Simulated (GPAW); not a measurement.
# BaTiO₃: crystal density minus free atoms

BaTiO₃ in the tetragonal space group P4mm, a = 3.999 Å and c = 4.208 Å. The map shows the electron density less that of free, spherical, neutral atoms set at the same places, in a plane through a Ti atom and its nearest O neighbour. It comes from a density by PBE in GPAW (a 550 eV cutoff and 5 × 5 × 5 k-points). The geometry is the one relaxed with PBE. Orange marks more electrons than in the free atoms, purple fewer; grey discs hide the 0.65 Å about each nucleus in or near the plane.

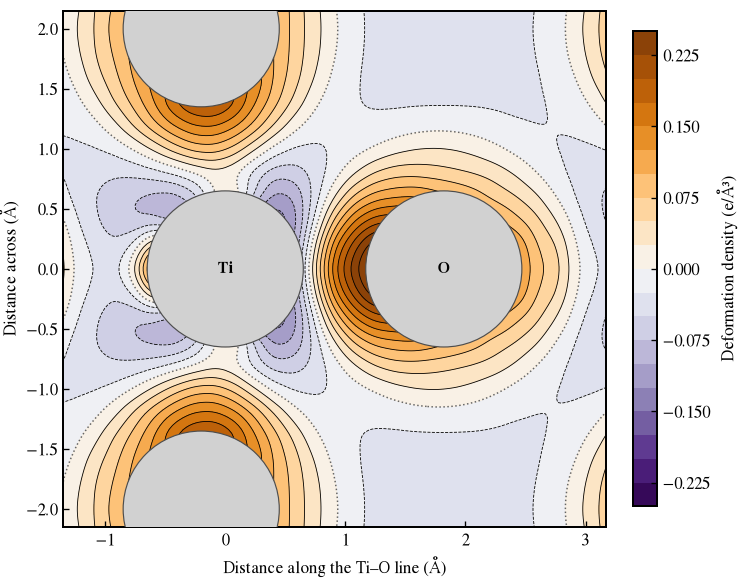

Ti and O are 1.82 Å apart. Halfway between them the deformation density is 0.177 e/Å³. This pile-up between the nuclei is the sign of a covalent bond. Counted over the region closer to an atom than to any other, the charges are O −0.25 e, Ba +0.23 e and Ti +0.52 e (positive where electrons were lost). In the whole cell, more than half an ångström from the nuclei, the deformation density runs from −0.237 to 0.316 e/Å³.

Values given without a source come from calculations.

Run time: 11 s on 4 MPI ranks of Arm Neoverse V1, shared host (GPAW, SCF and density, PBE, BaTiO3, 5 atoms, k-mesh 5×5×5, cutoff 550 eV).
